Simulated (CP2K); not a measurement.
# Inner-shell spectrum of disilane

Wanted: line positions and strengths at the Si L₂,₃ edge of disilane.

Program: CP2K 2026.2. Level of theory: linear-response TDDFT with core-valence separation, all-electron GAPW. Results are calculated unless marked as measured.

## (1) Starting point

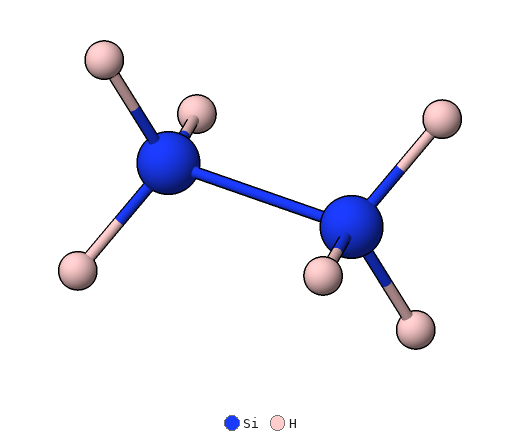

Start, viewed tilted; silicon blue, hydrogen pink.

Bond lengths: Si1–Si2 2.302 Å, Si1–H3 1.489 Å, Si1–H4 1.489 Å, Si1–H5 1.489 Å, Si2–H6 1.489 Å, Si2–H7 1.489 Å, Si2–H8 1.489 Å. Angles: Si1–Si2–H6 110.8°, Si1–Si2–H7 110.8°, Si1–Si2–H8 110.8°, H6–Si2–H7 108.1°, H6–Si2–H8 108.1°, H7–Si2–H8 108.1°, Si2–Si1–H3 110.8°, Si2–Si1–H4 110.8°, Si2–Si1–H5 110.8°, H3–Si1–H4 108.1°, H3–Si1–H5 108.1°, H4–Si1–H5 108.1°.

## (2) Geometry

The start structure is a rough guess, built from the bonding pattern.

run.inp

```
&GLOBAL
  PROJECT mol
  RUN_TYPE GEO_OPT
  PRINT_LEVEL LOW
  PREFERRED_DIAG_LIBRARY SCALAPACK
&END GLOBAL
&MOTION
  &GEO_OPT
    OPTIMIZER BFGS
    MAX_ITER 60
    MAX_FORCE 6.0E-4
    MAX_DR 6.0E-3
    RMS_DR 3.0E-3
  &END GEO_OPT
&END MOTION
&FORCE_EVAL
  &DFT
    BASIS_SET_FILE_NAME BASIS_MOLOPT_UZH
    POTENTIAL_FILE_NAME POTENTIAL_UZH
    CHARGE 0
    &MGRID
      CUTOFF 320
      REL_CUTOFF 40
    &END MGRID
    &SCF
      EPS_SCF 1.0E-6
      MAX_SCF 60
    &END SCF
    &XC
      &XC_FUNCTIONAL PBE
      &END XC_FUNCTIONAL
    &END XC
  &END DFT
  &SUBSYS
    &CELL
      ABC 11 11 11
      PERIODIC XYZ
    &END CELL
    &TOPOLOGY
      &CENTER_COORDINATES
      &END CENTER_COORDINATES
    &END TOPOLOGY
    &COORD
      Si   -1.144900    0.116400   -0.017200
      Si    1.144900   -0.116400    0.017200
      H    -1.756300   -0.812800   -1.006600
      H    -1.529900    1.505700   -0.388300
      H    -1.727200   -0.183300    1.319700
      H     1.529900   -1.505600    0.388300
      H     1.756300    0.812800    1.006600
      H     1.727200    0.183300   -1.319700
    &END COORD
    &KIND Si
      BASIS_SET TZV2P-MOLOPT-PBE-GTH-q4
      POTENTIAL GTH-PBE-q4
    &END KIND
    &KIND H
      BASIS_SET TZV2P-MOLOPT-PBE-GTH-q1
      POTENTIAL GTH-PBE-q1
    &END KIND
  &END SUBSYS
&END FORCE_EVAL
```

Command:

```sh
$ OMP_NUM_THREADS=2 cp2k.psmp -i run.inp -o run.out
```

Numbers of over 12 decimals in the logs are rounded to 6 here.

The log of the run:

```text
 [... set-up and first SCF ...]
    13 DIIS/Diag.  0.42E-06    0.7     0.00000045       -11.3658593363 -1.84E-10
  *** SCF run converged in    13 steps ***
  Electronic density on regular grids:        -14.0000000002       -0.0000000002
  Core density on regular grids:               13.9999999981       -0.0000000019
  Total charge density on r-space grids:       -0.0000000021
  Total charge density g-space grids:          -0.0000000021
  Overlap energy of the core charge distribution:               5.09156e-08
[...]
Total charge density on r-space grids:       -0.0000000020
  Total charge density g-space grids:          -0.0000000020
  Overlap energy of the core charge distribution:               4.74894e-08
  Self energy of the core charge distribution:                -28.954613
  Core Hamiltonian energy:                                      7.226597
  Hartree energy:                                              14.815538
  Exchange-correlation energy:                                 -4.453686
  Total energy:                                               -11.366165
 ENERGY| Total FORCE_EVAL ( QS ) energy [hartree]            -11.366165
```

Elapsed: 27 s, on 2 threads of Arm Neoverse V2, shared host; peak memory 0.72 GiB.

The optimisation converged. Bond lengths (Å): Si1–Si2 2.336, Si–H 1.492.

## (3) Si L₂,₃ edge, PBEh(45%), aug-pc-1

One atom of each bonding pattern is excited: Si1 (bonded to Si and 3 H), counted 2 times.

run.inp

```
&GLOBAL
  PROJECT mol
  RUN_TYPE ENERGY
  PRINT_LEVEL LOW
  PREFERRED_DIAG_LIBRARY SCALAPACK
&END GLOBAL
&FORCE_EVAL
  &DFT
    BASIS_SET_FILE_NAME EMSL_BASIS_SETS
    POTENTIAL_FILE_NAME POTENTIAL
    AUTO_BASIS RI_XAS MEDIUM
    CHARGE 0
    &MGRID
      CUTOFF 300
      REL_CUTOFF 50
      NGRIDS 5
    &END MGRID
    &QS
      METHOD GAPW
    &END QS
    &POISSON
      PERIODIC NONE
      PSOLVER WAVELET
    &END POISSON
    &SCF
      SCF_GUESS ATOMIC
      EPS_SCF 1.0E-07
      MAX_SCF 60
    &END SCF
    &RELATIVISTIC
      METHOD ZORA
      ZORA_TYPE MP
      TRANSFORMATION ATOM
    &END RELATIVISTIC
    &XC
      &XC_FUNCTIONAL
        &HYB_GGA_XC_PBEH
          _BETA 0.45
        &END HYB_GGA_XC_PBEH
      &END XC_FUNCTIONAL
      &HF
        FRACTION 0.45
        &MEMORY
          MAX_MEMORY 3000
        &END MEMORY
      &END HF
    &END XC
    &XAS_TDP
      &DONOR_STATES
        DEFINE_EXCITED BY_INDEX
        ATOM_LIST 1
        STATE_TYPES 2p
        N_SEARCH 10
        LOCALIZE
      &END DONOR_STATES
      TAMM_DANCOFF T
      N_EXCITED 16
      EXCITATIONS RCS_SINGLET
      EXCITATIONS RCS_TRIPLET
      SOC
      GRID Si 150 200
      &KERNEL
        RI_REGION 3
        &XC_FUNCTIONAL
          &HYB_GGA_XC_PBEH
            _BETA 0.45
          &END HYB_GGA_XC_PBEH
        &END XC_FUNCTIONAL
        &EXACT_EXCHANGE
          FRACTION 0.45
        &END EXACT_EXCHANGE
      &END KERNEL
    &END XAS_TDP
    &LOCALIZE
    &END LOCALIZE
  &END DFT
  &SUBSYS
    &CELL
      ABC 12 12 12
      PERIODIC NONE
    &END CELL
    &TOPOLOGY
      &CENTER_COORDINATES
      &END CENTER_COORDINATES
    &END TOPOLOGY
    &COORD
      Si   -1.162055    0.118113   -0.017442
      Si    1.162052   -0.118111    0.017439
      H    -1.759966   -0.818354   -1.012565
      H    -1.532086    1.514011   -0.390595
      H    -1.730597   -0.185111    1.327747
      H     1.532089   -1.513989    0.390602
      H     1.759966    0.818349    1.012567
      H     1.730597    0.185093   -1.327753
    &END COORD
    &KIND Si
      BASIS_SET aug-pc-1
      POTENTIAL ALL
    &END KIND
    &KIND H
      BASIS_SET aug-pc-1
      POTENTIAL ALL
    &END KIND
  &END SUBSYS
&END FORCE_EVAL
```

The log of the run:

```text
[banner, memory and clock lines left out]
 [... set-up lines ...]
 [... banner ...]
 TOTAL NUMBERS AND MAXIMUM NUMBERS
  Total number of            - Atomic kinds:                                   2
                             - Atoms:                                          8
                             - Shell sets:                                    46
                             - Shells:                                        52
                             - Primitive Cartesian functions:                 88
                             - Cartesian basis functions:                    112
                             - Spherical basis functions:                    108
  Maximum angular momentum of the orbital basis functions:                     2
 SCF PARAMETERS         Density guess:                                    ATOMIC
                        max_scf:                                              60
                        max_scf_history:                                       0
                        max_diis:                                              4
                        eps_scf:                                        1.00E-07
                        eps_scf_history:                                0.00E+00
                        eps_diis:                                       1.00E-01
                        eps_eigval:                                     1.00E-05
                        level_shift [a.u.]:                             0.000000
                        Mixing method:                           DIRECT_P_MIXING
                        No outer SCF
 Extrapolation method: initial_guess
 Number of electrons:                                                         34
 Number of occupied orbitals:                                                 17
 Number of molecular orbitals:                                                17
 Number of orbital functions:                                                108
 Number of independent orbital functions:                                    108
 SCF WAVEFUNCTION OPTIMIZATION
  Step     Update method      Time    Convergence         Total energy    Change
     1 P_Mix/Diag. 0.40E+00    4.0     0.27527520      -584.1367748779 -5.84E+02
     2 P_Mix/Diag. 0.40E+00    1.4     0.16234170      -584.0741851536  6.26E-02
     3 P_Mix/Diag. 0.40E+00    1.5     0.09576066      -584.0672650110  6.92E-03
     4 DIIS/Diag.  0.59E-02    1.5     0.07412412      -584.0745078591 -7.24E-03
     5 DIIS/Diag.  0.69E-03    1.4     0.00169201      -584.1025506471 -2.80E-02
     6 DIIS/Diag.  0.32E-03    1.4     0.00049653      -584.1025521558 -1.51E-06
     7 DIIS/Diag.  0.30E-03    1.5     0.00117728      -584.1025524657 -3.10E-07
     8 DIIS/Diag.  0.53E-04    1.5     0.00007860      -584.1025527377 -2.72E-07
     9 DIIS/Diag.  0.43E-05    1.5     0.00000844      -584.1025527456 -7.99E-09
    10 DIIS/Diag.  0.92E-06    1.5     0.00000109      -584.1025527457 -8.97E-11
    11 DIIS/Diag.  0.28E-06    1.5     0.00000020      -584.1025527457 -2.84E-12
    12 DIIS/Diag.  0.58E-07    1.5     0.00000009      -584.1025527457  2.27E-13
  *** SCF run converged in    12 steps ***
  Electronic density on regular grids:        -20.9183942426       13.0816057574
  Core density on regular grids:               34.0000000000       -0.0000000000
  Hard and soft densities (Lebedev):          -77.8340015179      -64.7523965426
  Total Rho_soft + Rho1_hard - Rho1_soft      -33.9999992179
  Total charge density (r-space):               0.0000007821
  Total Rho_soft + Rho0_soft (g-space):         0.0000003206
  Overlap energy of the core charge distribution:               1.63514e-07
  Self energy of the core charge distribution:               -259.783658
  Core Hamiltonian energy:                                   -322.821473
  Hartree energy:                                              66.404865
  Exchange-correlation energy:                                 -5.842087
  Hartree-Fock Exchange energy:                               -19.265310
  GAPW| Exc from hard and soft atomic rho1:                   -18.756998
  GAPW| local Eh = 1 center integrals:                        -24.037892
  Total energy:                                              -584.102553
  !===========================================================================!
  !                              XAS TDP                                      !
  !    Starting TDDFPT driven X-rays absorption spectroscopy calculations     !
  !===========================================================================!
  # Create and initialize the XAS_TDP environment
 LOCALIZE| The spread relative to a set of orbitals is computed
 LOCALIZE| Orbitals to be localized: Those with index between          1 and       10
 LOCALIZE| Spread defined by the Berry phase operator
 LOCALIZE| Optimal unitary transformation generated by Jacobi algorithm
  XAS_TDP| Reference calculation: Restricted Closed-Shell Kohn-Sham
  XAS_TDP| Tamm-Dancoff Approximation (TDA): On
  XAS_TDP| Transition Dipole Representation: VELOCITY
  XAS_TDP| EPS_PGF_XAS: 1.0E-05 (= EPS_PGF_ORB)
  XAS_TDP| EPS_FILTER: 1.0E-10
  XAS_TDP| Radial Grid(s) Info: Kind,  na,  nr
                                  Si, 150, 200
  XAS_TDP| RI Region's Radius:  3.00 Ang
  XAS_TDP| XC Kernel Functional(s) used for the kernel:
 [... set-up lines ...]
  XAS_TDP| Exact Exchange Kernel: Yes
  EXACT_EXCHANGE| Scale: 0.450
  EXACT_EXCHANGE| Potential : Coulomb
  EXACT_EXCHANGE| EPS_SCREENING: 1.0E-08
  XAS_TDP| Overlap matrix occupation:  1.00
  # Localizing core orbitals for better identification
    Spread Functional     sum_in -w_i ln(|z_in|^2)    sum_in w_i(1-|z_in|^2)
                          sum_in w_i(1-|z_in|^2)/n
    Initial Spread (Berry) :                52.1740673800       43.6759652886
                                             4.3675965289
    Localization by iterative Jacobi rotation
    Localization  for spin   1 converged in   3537 iterations
    Spread Functional     sum_in -w_i ln(|z_in|^2)    sum_in w_i(1-|z_in|^2)
                          sum_in w_i(1-|z_in|^2)/n
    Total Spread (Berry) :                   2.3779246672        2.3690489757
                                             0.2369048976
  # Diagonalize localized MOs wrt the KS matrix in the subspace of each excited
    atom for better donor state identification.
  # Assign the relevant subset of the   10  lowest energy MOs to excited atoms
                    Associated    Associated        Distance to   MO spread (Ang^2)
  Spin  MO index    atom index     atom kind    MO center (Ang)   -w_i ln(|z_ij|^2)
     1         1             1            Si          9.294E-07           4.681E-03
     1         3             1            Si          9.233E-05           1.074E-01
     1         5             1            Si          3.756E-05           1.016E-01
     1         6             1            Si          4.798E-05           1.016E-01
     1         7             1            Si          5.523E-05           1.016E-01
  # Integrating the xc kernel on the atomic grids ...
      Excited atom, natoms in RI_REGION:
                 1                    5
  # Computing the RI 3-center Coulomb integrals ...
  # Computing the RI 3-center Exchange integrals for batch    1(/   1) of 1 atoms of kind: Si
  # Start of calculations for donor state of type 2p for atom   1 of kind Si
    The following localized MO(s) have been associated with the donor state(s)
    based on the overlap with the components of a minimal STO basis:
                                             Spin   MO index     overlap(sum)
                                                1          5          1.72096
                                                1          6          1.64518
                                                1          7          1.43411
    The next best overlap for spin 1 is 0.00039 for MO with index    3
    Mulliken population analysis retricted to the associated MO(s) yields:
                                                  Spin  MO index     charge
                                                     1         5      1.000
                                                     1         6      1.000
                                                     1         7      1.000
    Calculations done:
    First singlet XAS excitation energy (eV):                101.185978
    First triplet XAS excitation energy (eV):                100.884454
    First SOC XAS excitation energy (eV):                    100.753717
  !===========================================================================!
  !     End of TDDFPT driven X-rays absorption spectroscopy calculations      !
  !===========================================================================!
 ENERGY| Total FORCE_EVAL ( QS ) energy [hartree]           -584.102553
```

Elapsed: 27 s, on 2 threads; peak memory 1.2 GiB.

108 basis functions. The leading line of an atom is its first one with 35 % of the strongest within 2.5 eV of its lowest line over the strength cut. The first lines with a strength over 0.0003, states within 0.01 eV together:

```tsv
atom	energy (eV)	states	strength, one atom
Si1 (bonded to Si and 3 H), 2 alike	100.94	3	0.0064
	100.97	2	0.0032
	101.09	4	0.0035
	101.19	3	0.0025
	101.24	2	0.0101
	101.29	3	0.0058
	101.35	2	0.0019
```

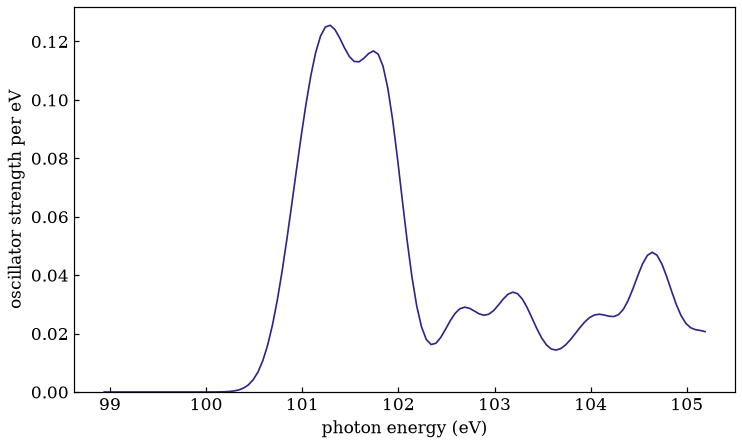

The Si L₂,₃ spectrum of all atoms, Gaussian full width 0.5 eV.

## (4) GW2X correction, Si L₂,₃ edge

Changed: GW2X switched on. The orbitals of the earlier run with this functional and basis are copied in, so most of the SCF is skipped.

run.inp, as its differences from that of step 3:

```diff
@@ -25,3 +25,3 @@
     &SCF
-      SCF_GUESS ATOMIC
+      SCF_GUESS RESTART
       EPS_SCF 1.0E-07
@@ -72,2 +72,4 @@
       &END KERNEL
+      &GW2X
+      &END GW2X
     &END XAS_TDP
```

The log of the run:

```text
 [... SCF ...]
 Total energy:                                              -584.102553
 [...]
  # Start of calculations for donor state of type 2p for atom   1 of kind Si
    The following localized MO(s) have been associated with the donor state(s)
    based on the overlap with the components of a minimal STO basis:
                                             Spin   MO index     overlap(sum)
                                                1          5          1.72096
                                                1          6          1.64518
                                                1          7          1.43413
    The next best overlap for spin 1 is 0.00039 for MO with index    3
    Mulliken population analysis retricted to the associated MO(s) yields:
                                                  Spin  MO index     charge
                                                     1         5      1.000
                                                     1         6      1.000
                                                     1         7      1.000
    - GW2X correction for donor MO with spin  1 and MO index    5:
                             iteration                convergence (eV)
                                     1                        6.609823
                                     2                        0.369653
                                     3                        0.000330
      Final GW2X shift for this donor MO (eV):   3.596828
    - GW2X correction for donor MO with spin  1 and MO index    6:
                             iteration                convergence (eV)
                                     1                        6.609822
[...]
Final GW2X shift for this donor MO (eV):   3.596824
    - GW2X correction for donor MO with spin  1 and MO index    7:
                             iteration                convergence (eV)
[...]
4                        0.061639
                                     5                        0.000039
      Final GW2X shift for this donor MO (eV):   3.572356
    Calculations done:
    First singlet XAS excitation energy (eV):                104.761253
    First triplet XAS excitation energy (eV):                104.472948
    First SOC XAS excitation energy (eV):                    104.341935
    Ionization potentials for XPS (GW2X + SOC):              108.039439
                                                             107.445492
                                                             107.420921
  !===========================================================================!
  !     End of TDDFPT driven X-rays absorption spectroscopy calculations      !
  !===========================================================================!
 ENERGY| Total FORCE_EVAL ( QS ) energy [hartree]           -583.049959
```

Run time: 12 s. Hardware: 2 threads; peak memory 1.2 GiB; 19 s of CPU time.

The closing ENERGY line (-583.050 Ha) differs from the SCF total energy (-584.103 Ha); it is printed after the GW2X step and isn't used here.

The lowest line over the strength cut lies at 104.52 eV, against 100.94 eV (PBEh(45%), aug-pc-1).

Core ionisation energies at this level: Si1 107.42/107.45/108.04 eV; the 2p½ level lies 0.61 eV above the 2p3/2 pair.

## (5) Another functional, Si L₂,₃ edge

Changed: functional from PBEh(45%) to BHandHLYP.

run.inp, as its differences from that of step 3:

```diff
@@ -36,8 +36,7 @@
       &XC_FUNCTIONAL
-        &HYB_GGA_XC_PBEH
-          _BETA 0.45
-        &END HYB_GGA_XC_PBEH
+        &HYB_GGA_XC_BHANDHLYP
+        &END HYB_GGA_XC_BHANDHLYP
       &END XC_FUNCTIONAL
       &HF
-        FRACTION 0.45
+        FRACTION 0.5
         &MEMORY
@@ -64,8 +63,7 @@
         &XC_FUNCTIONAL
-          &HYB_GGA_XC_PBEH
-            _BETA 0.45
-          &END HYB_GGA_XC_PBEH
+          &HYB_GGA_XC_BHANDHLYP
+          &END HYB_GGA_XC_BHANDHLYP
         &END XC_FUNCTIONAL
         &EXACT_EXCHANGE
-          FRACTION 0.45
+          FRACTION 0.5
         &END EXACT_EXCHANGE
```

The log of the run:

```text
 [... SCF ...]
 Total energy:                                              -584.298745
 [...]
  # Start of calculations for donor state of type 2p for atom   1 of kind Si
    The following localized MO(s) have been associated with the donor state(s)
    based on the overlap with the components of a minimal STO basis:
                                             Spin   MO index     overlap(sum)
                                                1          5          1.35261
[...]
1         7      1.000
    Calculations done:
    First singlet XAS excitation energy (eV):                102.309679
    First triplet XAS excitation energy (eV):                102.019668
    First SOC XAS excitation energy (eV):                    101.887262
  !===========================================================================!
  !     End of TDDFPT driven X-rays absorption spectroscopy calculations      !
  !===========================================================================!
 ENERGY| Total FORCE_EVAL ( QS ) energy [hartree]           -584.298745
```

It took 29 s on 2 threads; peak memory 1.2 GiB.

The lowest line over the strength cut lies at 102.07 eV, against 100.94 eV (PBEh(45%), aug-pc-1).

[end of part 1 of 2]

[Banner, clock and machine lines of the logs are left out without a mark of their own.]

[Logs are printed without paths, hosts, clocks, repeated set-up lines and the standing remarks that a program may print on its own settings, such as how far it seeks lower states.]

[Hosts, paths, dates, database ids (printed as entryN), source tags and the programs' standing remarks are cut or masked in the printed files.]
